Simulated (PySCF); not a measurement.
**C3H7AlClN: NMR shifts at several levels of theory**

How much do the NMR shifts of C3H7AlClN (`CCC#[N+][AlH2-][Cl]`) depend on the level of theory, and what does each level cost?

Computed with PySCF 2.14.0, with density-fitted response routines of our own, on a single molecule in the gas phase. Atoms are numbered from 0 throughout.

## Step 1: The molecule as given

13 atoms, charge 0, multiplicity 1; geometry from: GFN2-xTB. The atoms were then displaced at random by about 0.01 Å, so the start is not that level's minimum.

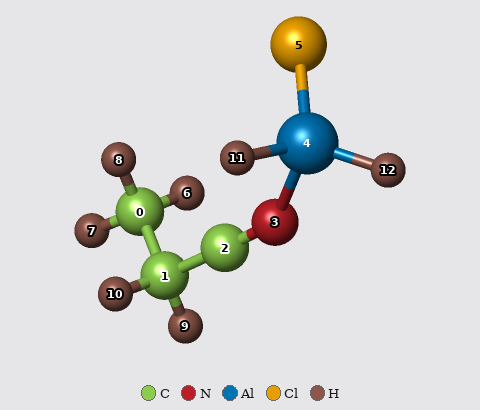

The starting geometry (carbon green, nitrogen red, aluminium blue, chlorine amber, hydrogen brown), atoms numbered.

## Step 2: Relaxing the molecule at PBE0-D3(BJ)/def2-SVP

Job settings and geometry (Å):

```
{"job": {"xc": "PBE0", "basis": "def2-SVP", "d3": "d3bj", "grid": 1, "shake": 0.01, "kind": "geom"}, "charge": 0, "multiplicity": 1}
C     -2.006510     0.487710    -0.375910
C     -1.370480    -0.783380     0.112950
C      0.005880    -0.768430    -0.211380
N      1.171580    -0.718290    -0.484020
Al     2.892350     0.228940    -0.311580
Cl     2.425070     1.991350    -1.255030
H     -1.946160     0.586420    -1.461570
H     -3.059910     0.520370    -0.100840
H     -1.543250     1.387150     0.076680
H     -1.831210    -1.657790    -0.336870
H     -1.469830    -0.870420     1.210240
H      2.869890     0.285570     1.263700
H      3.868390    -0.706070    -0.997930
```

Started as:

```bash
$ OMP_NUM_THREADS=1 python probes_run.py task.json out
```

This one command runs all jobs of the session in turn.

The program printed:

```text
step   0  E = -875.15041224  max force = 0.120186
step   1  E = -875.16351645  max force = 0.022684
step   2  E = -875.16453582  max force = 0.004022
step   3  E = -875.16515368  max force = 0.012478
step   4  E = -875.16538987  max force = 0.003259
step   5  E = -875.16557689  max force = 0.003333
step   6  E = -875.16567940  max force = 0.003443
step   7  E = -875.16576677  max force = 0.002051
step   8  E = -875.16580118  max force = 0.001589
step   9  E = -875.16581165  max force = 0.001474
step  10  E = -875.16581149  max force = 0.001480
step  11  E = -875.16580979  max force = 0.001596
step  12  E = -875.16580792  max force = 0.001647
step  13  E = -875.16580658  max force = 0.001691
step  14  E = -875.16580628  max force = 0.001695
step  15  E = -875.16580606  max force = 0.001702
step  16  E = -875.16580589  max force = 0.001706
step  17  E = -875.16580568  max force = 0.001713
step  18  E = -875.16580549  max force = 0.001719
step  19  E = -875.16580530  max force = 0.001724
step  20  E = -875.16580511  max force = 0.001731
step  21  E = -875.16580493  max force = 0.001737
step  22  E = -875.16580475  max force = 0.001743
step  23  E = -875.16580458  max force = 0.001748
step  24  E = -875.16580441  max force = 0.001754
step  25  E = -875.16580425  max force = 0.001758
step  26  E = -875.16580408  max force = 0.001764
step  27  E = -875.16580393  max force = 0.001768
step  28  E = -875.16580377  max force = 0.001774
step  29  E = -875.16580362  max force = 0.001777
step  30  E = -875.16580346  max force = 0.001783
step  31  E = -875.16580331  max force = 0.001786
step  32  E = -875.16580317  max force = 0.001791
step  33  E = -875.16580303  max force = 0.001794
step  34  E = -875.16580289  max force = 0.001799
step  35  E = -875.16580276  max force = 0.001803
step  36  E = -875.16580263  max force = 0.001805
step  37  E = -875.16580250  max force = 0.001810
step  38  E = -875.16580237  max force = 0.001813
step  39  E = -875.16580224  max force = 0.001817
step  40  E = -875.16580212  max force = 0.001822
step  41  E = -875.16580200  max force = 0.001824
step  42  E = -875.16580194  max force = 0.001828
step  43  E = -875.16580191  max force = 0.001829
step  44  E = -875.16580184  max force = 0.001832
step  45  E = -875.16580181  max force = 0.001833
optimisation not converged
```

Wall time 3.8 min (1 thread of Intel Xeon Platinum 8488C, shared host); peak memory 0.53 GiB.

Relaxation path: (not every step is listed)

```
step  energy from step 0 (eV)  largest force component (eV/Å)
   0                   0.0000                          6.1802
   1                  -0.3566                          1.1665
   2                  -0.3843                          0.2068
   3                  -0.4011                          0.6416
   4                  -0.4076                          0.1676
   5                  -0.4127                          0.1714
   6                  -0.4154                          0.1770
   7                  -0.4178                          0.1055
   8                  -0.4188                          0.0817
  11                  -0.4190                          0.0821
  14                  -0.4189                          0.0872
  17                  -0.4189                          0.0881
  20                  -0.4189                          0.0890
  23                  -0.4188                          0.0899
  26                  -0.4188                          0.0907
  29                  -0.4188                          0.0914
  32                  -0.4188                          0.0921
  35                  -0.4188                          0.0927
  38                  -0.4188                          0.0932
  40                  -0.4188                          0.0937
  41                  -0.4188                          0.0938
  42                  -0.4188                          0.0940
  43                  -0.4188                          0.0941
  44                  -0.4188                          0.0942
  45                  -0.4188                          0.0943
```

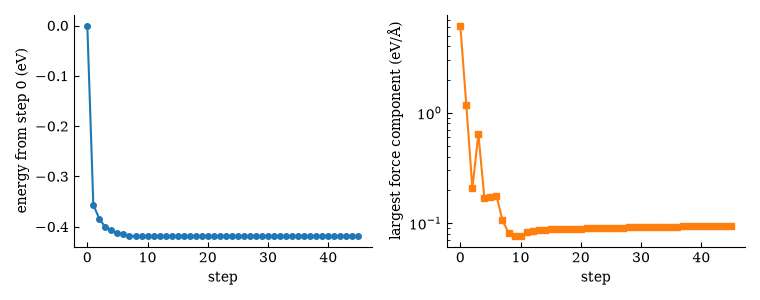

Energy and largest force along the relaxation.

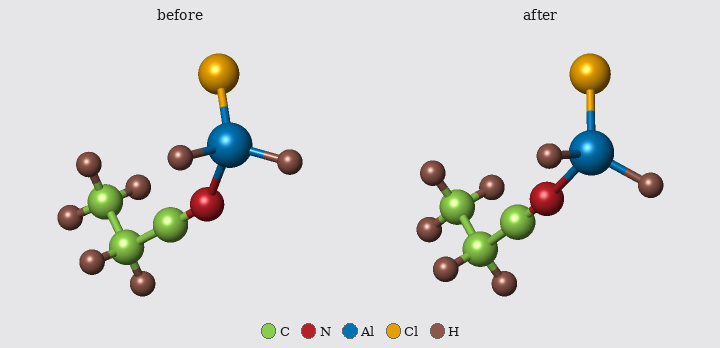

Before and after, at one scale.

Close pairs (by a distance rule), those that changed most:

```
   bond  before (Å)  after (Å)  change (Å)
Al4–Cl5       2.053      2.151      +0.098
Al4–H12       1.516      1.591      +0.075
 N3–Al4       1.972      2.024      +0.052
  C2–N3       1.198      1.151      -0.047
  C1–C2       1.414      1.451      +0.037
  C0–C1       1.503      1.529      +0.026
Al4–H11       1.576      1.593      +0.017
  C1–H9       1.086      1.102      +0.016
```

The next job starts from the end point, and lists it.

The optimisation stopped before it met its thresholds, so this geometry is not quite a stationary point, and what follows inherits that.

```
                         at the end point                value
  point group (found at 0.08 Å tolerance)                   C1
rotational constants (GHz, main isotopes)  4.149, 0.906, 0.760
                        dipole moment (D)                 9.13
```

## Step 3: NMR shieldings: HF/pcSseg-1

Job settings and geometry (Å):

```
{"job": {"kind": "nmr", "xc": "HF", "basis": "pcSseg-1", "pop": false}, "charge": 0, "multiplicity": 1}
C     -2.198673     0.522678    -0.419082
C     -1.437641    -0.702148     0.089788
C     -0.001123    -0.548410    -0.043619
N      1.131549    -0.379321    -0.162045
Al     3.099636     0.084349    -0.255484
Cl     2.875412     1.919427    -1.355445
H     -1.992612     0.704057    -1.482881
H     -3.277449     0.356984    -0.297067
H     -1.919516     1.423974     0.143837
H     -1.723335    -1.613990    -0.459764
H     -1.646632    -0.894447     1.154932
H      3.414749     0.255176     1.296739
H      3.683390    -1.144171    -1.081636
```

Method: GIAO HF/pcSseg-1 NMR shielding, non-relativistic, gas phase.

The program printed:

```text
final grid: 105856 points
cycle   1  E = -873.4476387194  dE =  6.057e-01  |g| = 5.773e-01  |ddm| = 2.968e+00
cycle   2  E = -873.5302089128  dE = -8.257e-02  |g| = 3.884e-01  |ddm| = 7.510e-01
cycle   3  E = -873.5609199450  dE = -3.071e-02  |g| = 9.780e-02  |ddm| = 2.726e-01
cycle   4  E = -873.5636036689  dE = -2.684e-03  |g| = 3.183e-02  |ddm| = 1.028e-01
cycle   5  E = -873.5638758299  dE = -2.722e-04  |g| = 4.802e-03  |ddm| = 3.473e-02
cycle   6  E = -873.5638869785  dE = -1.115e-05  |g| = 1.695e-03  |ddm| = 7.918e-03
cycle   7  E = -873.5638880973  dE = -1.119e-06  |g| = 4.266e-04  |ddm| = 2.660e-03
cycle   8  E = -873.5638881625  dE = -6.523e-08  |g| = 1.144e-04  |ddm| = 6.353e-04
cycle   9  E = -873.5638881672  dE = -4.716e-09  |g| = 2.015e-05  |ddm| = 1.814e-04
cycle  10  E = -873.5638881676  dE = -3.331e-10  |g| = 8.954e-06  |ddm| = 3.654e-05
converged SCF energy = -873.5638881676

GIAO shielding tensors (ppm)
atom      isotropic    diamagn.    paramagn.     s11        s22        s33       span
  0 C      179.714     244.014     -64.300    172.078    177.452    189.612     17.534
  1 C      181.346     246.347     -65.001    169.314    183.259    191.465     22.152
  2 C       55.609     269.884    -214.275    -58.012    -55.329    280.167    338.179
  3 N       26.723     338.230    -311.507   -123.689   -116.216    320.075    443.763
  4 Al     480.007     790.623    -310.616    426.774    483.197    530.049    103.275
  5 Cl    1037.815    1149.531    -111.716    968.436   1066.520   1078.487    110.051
  6 H       29.977      28.703       1.273     25.629     28.174     36.126     10.497
  7 H       30.205      27.041       3.164     25.290     26.955     38.370     13.080
  8 H       29.972      29.168       0.804     25.635     28.191     36.089     10.455
  9 H       29.357      28.316       1.041     24.133     27.578     36.359     12.226
 10 H       29.323      28.995       0.328     24.117     27.595     36.256     12.138
 11 H       27.967      29.244      -1.277     24.961     26.082     32.856      7.895
 12 H       28.029      28.720      -0.691     24.975     25.995     33.116      8.142
```

It took 6.3 s on 1 thread of Intel Xeon Platinum 8488C, shared host; peak memory 0.8 GiB.

The references, computed at this level on geometries of the same kind, shield at (ppm): 1H TMS 31.69, 13C TMS 190.8, 15N NH3 265.7, 27Al AlH4- 516.2, 35Cl HCl 956. Their shielding less the atom's gives the shift. The references are single molecules in the gas phase, so shifts against H2O, NH3, PH3, H3PO4 or CFCl3 are not on the usual liquid scales and can be off by tens of ppm. Shifts against hydride references such as AlH4− lie on their own scale. Atoms listed in one row are averaged.

```
     atoms                               environment  σ (ppm)  δ (ppm)
        C2                     nitrilium-type carbon     55.6    135.2
        C0                             methyl carbon    179.7     11.1
        C1                    sp3 CH2 α to a nitrile    181.3      9.5
  H11, H12  hydrogen on an aluminium bonded to Cl, N    28.00     3.69
   H9, H10     hydrogen on an sp3 CH2 α to a nitrile    29.34     2.35
H6, H7, H8               hydrogen on a methyl carbon    30.05     1.64
        N3          donor nitrogen of a Lewis adduct     26.7    239.0
       Al4            aluminium bonded to Cl, N, 2 H    480.0     36.2
       Cl5                     chlorine bonded to Al     1038      -82
```

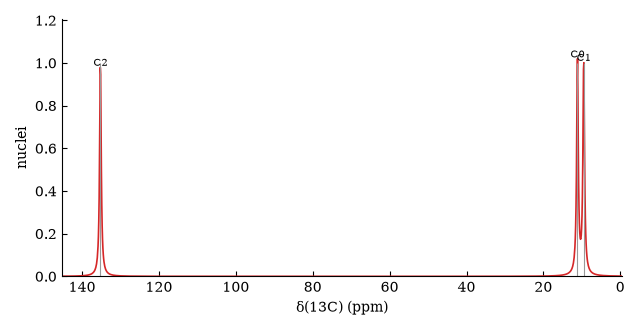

13C lines at the computed shifts, without couplings. Lines are broadened to a width of 0.50 ppm (Lorentzian).

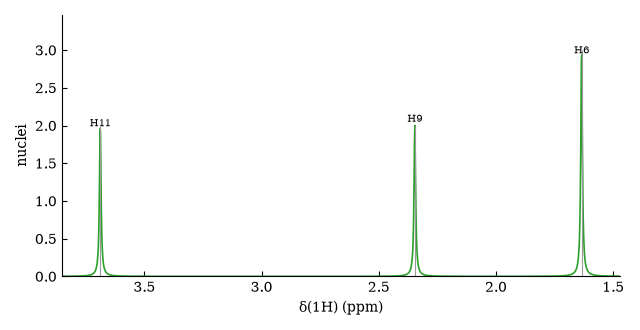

1H lines at the computed shifts, without couplings. Lines are broadened to a width of 0.01 ppm (Lorentzian).

## Step 4: Nuclear shieldings: LDA/pcSseg-1

Settings changed since step 3:

```diff
@@ -1,2 +1,2 @@
-{"job": {"kind": "nmr", "xc": "HF", "basis": "pcSseg-1", "pop": false}, "charge": 0, "multiplicity": 1}
+{"job": {"kind": "nmr", "xc": "LDA", "basis": "pcSseg-1", "pop": false}, "charge": 0, "multiplicity": 1}
 C     -2.198673     0.522678    -0.419082
```

Level: GIAO LDA/pcSseg-1 NMR shielding, non-relativistic, gas phase.

The program printed:

```text
coarse grid: 11912 points
cycle   1  E = -871.7263010329  dE =  2.532e-01  |g| = 5.508e-01  |ddm| = 3.190e+00
cycle   2  E = -871.4904165844  dE =  2.359e-01  |g| = 1.177e+00  |ddm| = 1.347e+00
cycle   3  E = -871.7773234197  dE = -2.869e-01  |g| = 3.760e-01  |ddm| = 8.708e-01
cycle   4  E = -871.8072171529  dE = -2.989e-02  |g| = 8.770e-02  |ddm| = 2.736e-01
cycle   5  E = -871.8089806817  dE = -1.764e-03  |g| = 1.482e-02  |ddm| = 7.742e-02
cycle   6  E = -871.8090377553  dE = -5.707e-05  |g| = 4.027e-03  |ddm| = 1.743e-02
cycle   7  E = -871.8090425681  dE = -4.813e-06  |g| = 9.589e-04  |ddm| = 5.626e-03
final grid: 105856 points
cycle   8  E = -871.8463022835  dE = -2.609e-05  |g| = 4.321e-03  |ddm| = 1.696e-02
cycle   9  E = -871.8462903150  dE =  1.197e-05  |g| = 8.350e-03  |ddm| = 8.224e-03
cycle  10  E = -871.8463048361  dE = -1.452e-05  |g| = 3.132e-03  |ddm| = 5.982e-03
cycle  11  E = -871.8463069574  dE = -2.121e-06  |g| = 2.272e-04  |ddm| = 1.723e-03
cycle  12  E = -871.8463069708  dE = -1.345e-08  |g| = 7.856e-05  |ddm| = 3.281e-04
cycle  13  E = -871.8463069724  dE = -1.563e-09  |g| = 2.208e-05  |ddm| = 9.241e-05
cycle  14  E = -871.8463069725  dE = -1.278e-10  |g| = 4.116e-06  |ddm| = 2.227e-05
converged SCF energy = -871.8463069725

GIAO shielding tensors (ppm)
atom      isotropic    diamagn.    paramagn.     s11        s22        s33       span
  0 C      172.208     247.241     -75.033    163.616    167.902    185.107     21.491
  1 C      169.114     251.829     -82.715    154.107    168.974    184.261     30.154
  2 C       47.162     268.559    -221.397    -56.818    -54.723    253.027    309.846
  3 N       19.301     335.869    -316.568   -129.204   -123.944    311.050    440.253
  4 Al     403.401     795.286    -391.884    348.493    413.358    448.353     99.861
  5 Cl     964.018    1149.235    -185.217    855.152    996.867   1040.035    184.883
  6 H       29.326      28.669       0.656     25.247     27.665     35.065      9.818
  7 H       29.612      26.377       3.236     24.966     26.672     37.200     12.234
  8 H       29.324      29.208       0.115     25.244     27.678     35.049      9.805
  9 H       28.311      27.835       0.476     23.285     26.967     34.682     11.397
 10 H       28.287      28.764      -0.477     23.279     26.981     34.602     11.323
 11 H       26.192      28.173      -1.980     23.223     24.270     31.085      7.862
 12 H       26.303      27.655      -1.353     23.291     24.248     31.370      8.079
```

Run time: 13 s. Hardware: 1 thread of Intel Xeon Platinum 8488C, shared host; peak memory 0.83 GiB.

Key values: δ C2 133.6, C1 11.6, C0 8.5, N3 252.6, H11 4.58, H9 2.53 ppm (means over like atoms).

## Step 5: NMR shieldings: PBE/pcSseg-1

Settings changed since step 4:

```diff
@@ -1,2 +1,2 @@
-{"job": {"kind": "nmr", "xc": "LDA", "basis": "pcSseg-1", "pop": false}, "charge": 0, "multiplicity": 1}
+{"job": {"kind": "nmr", "xc": "PBE", "basis": "pcSseg-1", "pop": false}, "charge": 0, "multiplicity": 1}
 C     -2.198673     0.522678    -0.419082
```

Method: GIAO PBE/pcSseg-1 NMR shielding, non-relativistic, gas phase.

The program printed:

```text
coarse grid: 11912 points
cycle   1  E = -875.2580301856  dE =  2.636e-01  |g| = 5.413e-01  |ddm| = 3.184e+00
cycle   2  E = -875.0253045312  dE =  2.327e-01  |g| = 1.170e+00  |ddm| = 1.324e+00
cycle   3  E = -875.3076444480  dE = -2.823e-01  |g| = 3.707e-01  |ddm| = 8.476e-01
cycle   4  E = -875.3376577282  dE = -3.001e-02  |g| = 7.519e-02  |ddm| = 2.745e-01
cycle   5  E = -875.3389914144  dE = -1.334e-03  |g| = 1.440e-02  |ddm| = 7.141e-02
cycle   6  E = -875.3390436342  dE = -5.222e-05  |g| = 3.476e-03  |ddm| = 1.508e-02
cycle   7  E = -875.3390472224  dE = -3.588e-06  |g| = 9.132e-04  |ddm| = 5.333e-03
final grid: 105856 points
cycle   8  E = -875.3834556854  dE = -2.574e-05  |g| = 1.043e-02  |ddm| = 2.706e-02
cycle   9  E = -875.3834225036  dE =  3.318e-05  |g| = 1.524e-02  |ddm| = 1.933e-02
cycle  10  E = -875.3834789916  dE = -5.649e-05  |g| = 4.246e-03  |ddm| = 1.223e-02
cycle  11  E = -875.3834827116  dE = -3.720e-06  |g| = 9.934e-04  |ddm| = 2.699e-03
cycle  12  E = -875.3834829057  dE = -1.941e-07  |g| = 2.000e-04  |ddm| = 6.585e-04
cycle  13  E = -875.3834829165  dE = -1.079e-08  |g| = 2.607e-05  |ddm| = 1.988e-04
cycle  14  E = -875.3834829166  dE = -1.596e-10  |g| = 5.042e-06  |ddm| = 2.950e-05
converged SCF energy = -875.3834829166

GIAO shielding tensors (ppm)
atom      isotropic    diamagn.    paramagn.     s11        s22        s33       span
  0 C      169.019     246.159     -77.140    160.718    164.366    181.973     21.256
  1 C      166.796     250.592     -83.796    152.280    167.026    181.081     28.801
  2 C       52.724     268.755    -216.032    -50.588    -48.448    257.207    307.796
  3 N       26.255     336.350    -310.095   -119.070   -113.987    311.822    430.892
  4 Al     425.513     794.972    -369.459    373.058    435.706    467.774     94.716
  5 Cl     974.459    1149.692    -175.233    874.593   1013.155   1035.628    161.035
  6 H       29.668      29.074       0.594     25.802     28.100     35.101      9.299
  7 H       29.929      26.555       3.374     25.516     27.100     37.171     11.655
  8 H       29.665      29.666      -0.001     25.800     28.112     35.083      9.282
  9 H       28.711      28.095       0.617     23.850     27.460     34.824     10.974
 10 H       28.687      29.075      -0.389     23.840     27.476     34.744     10.904
 11 H       26.872      28.849      -1.978     23.908     24.951     31.755      7.848
 12 H       26.975      28.301      -1.326     23.969     24.923     32.032      8.063
```

It took 17 s on 1 thread of Intel Xeon Platinum 8488C, shared host; peak memory 0.78 GiB.

Key values: δ C2 127.3, C1 13.2, C0 11.0, N3 238.8, H11 4.27, H9 2.50 ppm (means over like atoms).

## Step 6: Nuclear shieldings: BLYP/pcSseg-1

Settings changed since step 5:

```diff
@@ -1,2 +1,2 @@
-{"job": {"kind": "nmr", "xc": "PBE", "basis": "pcSseg-1", "pop": false}, "charge": 0, "multiplicity": 1}
+{"job": {"kind": "nmr", "xc": "BLYP", "basis": "pcSseg-1", "pop": false}, "charge": 0, "multiplicity": 1}
 C     -2.198673     0.522678    -0.419082
```

With the program's defaults for keys left out, this is: GIAO BLYP/pcSseg-1 NMR shielding, non-relativistic, gas phase.

The program printed:

```text
coarse grid: 11912 points
cycle   1  E = -875.7297573905  dE =  2.655e-01  |g| = 5.854e-01  |ddm| = 3.203e+00
cycle   2  E = -875.4491916327  dE =  2.806e-01  |g| = 1.274e+00  |ddm| = 1.423e+00
cycle   3  E = -875.7858212907  dE = -3.366e-01  |g| = 3.983e-01  |ddm| = 9.263e-01
cycle   4  E = -875.8207650618  dE = -3.494e-02  |g| = 7.754e-02  |ddm| = 2.941e-01
cycle   5  E = -875.8221821945  dE = -1.417e-03  |g| = 1.625e-02  |ddm| = 7.802e-02
cycle   6  E = -875.8222494014  dE = -6.721e-05  |g| = 4.080e-03  |ddm| = 1.753e-02
cycle   7  E = -875.8222544731  dE = -5.072e-06  |g| = 9.141e-04  |ddm| = 5.855e-03
final grid: 105856 points
cycle   8  E = -875.8681423017  dE = -2.488e-05  |g| = 7.807e-03  |ddm| = 2.172e-02
cycle   9  E = -875.8681195413  dE =  2.276e-05  |g| = 1.220e-02  |ddm| = 1.500e-02
cycle  10  E = -875.8681554887  dE = -3.595e-05  |g| = 3.575e-03  |ddm| = 9.730e-03
cycle  11  E = -875.8681581838  dE = -2.695e-06  |g| = 4.755e-04  |ddm| = 2.032e-03
cycle  12  E = -875.8681582290  dE = -4.521e-08  |g| = 1.482e-04  |ddm| = 4.217e-04
cycle  13  E = -875.8681582348  dE = -5.748e-09  |g| = 2.184e-05  |ddm| = 1.407e-04
cycle  14  E = -875.8681582349  dE = -1.144e-10  |g| = 6.981e-06  |ddm| = 2.586e-05
converged SCF energy = -875.8681582349

GIAO shielding tensors (ppm)
atom      isotropic    diamagn.    paramagn.     s11        s22        s33       span
  0 C      163.481     245.000     -81.518    155.057    158.609    176.778     21.721
  1 C      161.803     250.329     -88.527    147.461    162.496    175.452     27.991
  2 C       49.190     268.977    -219.787    -55.908    -53.658    257.135    313.044
  3 N       22.203     336.228    -314.025   -124.902   -119.421    310.931    435.833
  4 Al     424.578     794.638    -370.060    370.804    436.627    466.304     95.500
  5 Cl     967.295    1150.065    -182.771    866.264   1012.968   1022.653    156.389
  6 H       29.814      29.343       0.471     26.122     28.336     34.984      8.862
  7 H       30.064      26.513       3.551     25.834     27.366     36.992     11.158
  8 H       29.811      29.999      -0.188     26.121     28.346     34.964      8.843
  9 H       28.885      28.197       0.688     24.147     27.757     34.752     10.605
 10 H       28.861      29.293      -0.432     24.135     27.774     34.674     10.539
 11 H       27.182      29.151      -1.969     24.215     25.244     32.088      7.873
 12 H       27.282      28.602      -1.320     24.271     25.215     32.358      8.087
```

Run time: 18 s. Hardware: 1 thread of Intel Xeon Platinum 8488C, shared host; peak memory 0.8 GiB.

This run: δ C2 126.1, C1 13.5, C0 11.8, N3 240.4, H11 4.13, H9 2.49 ppm (means over like atoms).

(Continued in part 2 of 2.)
